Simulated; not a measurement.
**CH$_{8}$AsNOSi$_{2}$ (SMILES O[Si]1([AsH2])C[SiH2]N1): density, localisation and related maps**

```xyz
14

O    -1.9689   -0.1336    1.1454
Si   -0.7291   -0.0762    0.0553
As   -1.5787   -0.9471   -1.9915
C     0.8795   -0.7122    0.8122
Si    1.5732    1.0372    0.5365
N     0.0322    1.4674   -0.1662
H    -2.8517    0.0873    0.8952
H    -1.6606   -2.3806   -1.5263
H    -0.2320   -1.0888   -2.6555
H     1.3867   -1.5056    0.2615
H     0.7748   -1.0179    1.8549
H     1.9393    1.7913    1.7588
H     2.7219    1.1227   -0.3972
H    -0.2997    2.3269   -0.5543
```

Level of theory: RHF/def2-SVP.

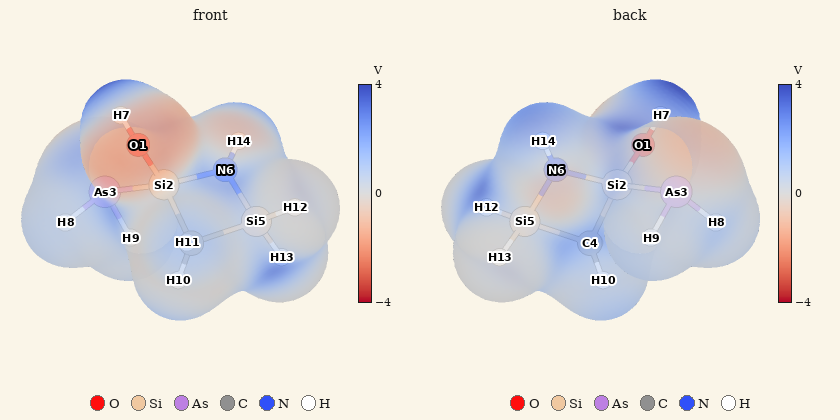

Figure 1. The electrostatic potential painted on the density surface at 0.004 e/bohr³, seen from the front and from behind; the colour scale runs from red (negative) to blue (positive).

### Which sites attract a positive test charge, and which a negative one?

A positive charge is drawn to the negative regions and a negative charge to the positive ones. The most negative region (about −1.7 V, or −39 kcal/mol for a unit charge) lies over O1, the most positive (about +3.5 V, or +81 kcal/mol for a unit charge) over H7. O1 is a likely acceptor of a hydrogen bond.

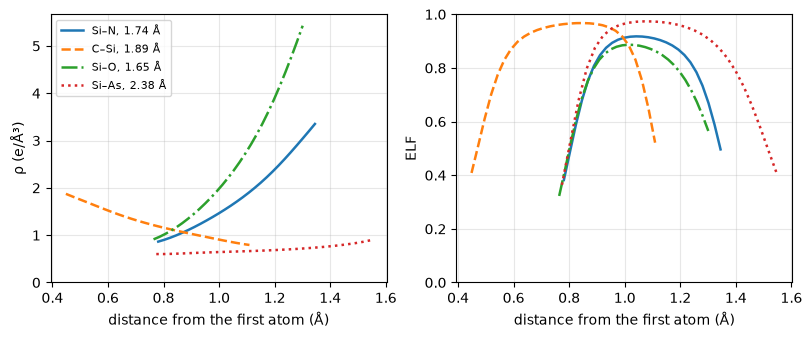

Figure 2. Total electron density and electron localisation function along straight lines between neighbouring atoms. The curves leave out the atomic cores.

### What kind of bonding do the profiles show?

Si–N (1.74 Å): the density is about 1.1 e/Å³ at the midpoint; the ELF peaks at about 0.90 between the atoms; a shared but strongly polarised pair.
C–Si (1.89 Å): ρ is about 0.97 e/Å³ halfway; the ELF peaks at about 0.95 between the atoms; a covalent bond.
Si–O (1.65 Å): the density is about 1.1 e/Å³ at the midpoint; the ELF peaks at about 0.90 between the atoms: a shared but strongly polarised pair.
Si–As (2.38 Å): the density is about 0.68 e/Å³ at the midpoint; the ELF peaks at about 1 between the atoms (a shared electron pair).

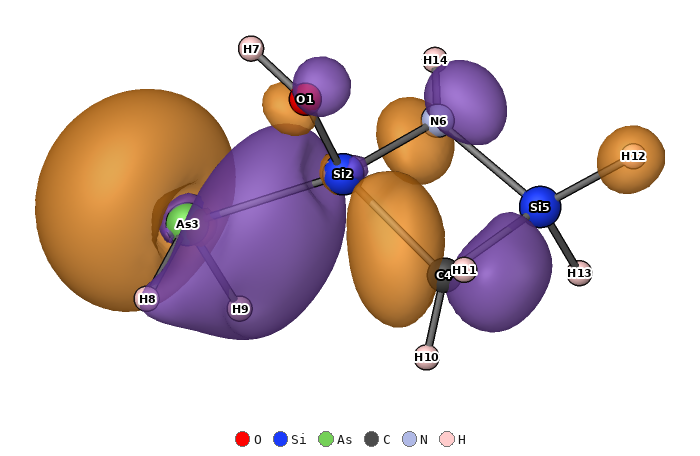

Figure 3. The HOMO at ±0.1 Å⁻³ᐟ² (orange and purple are the two phases), seen at a tilt.

### Describe this orbital and give its energy.

It lies mainly on As3 (about 60 %), Si2 (about 15 %) and C4 (about 10 %). Its energy is −9.22 eV.

The run behind this (14 atoms in its input) needed 49 s on 2 threads of Intel Xeon Platinum 8488C (Sapphire Rapids), with a peak memory of 0.49 GiB. Launch command: `dft run input.yaml --threads 2 --pin off --max-ram 3072MiB --backend cpu --events-out ev --progress --plain --runs-dir out`. The host was shared with other jobs. The program was a development build.
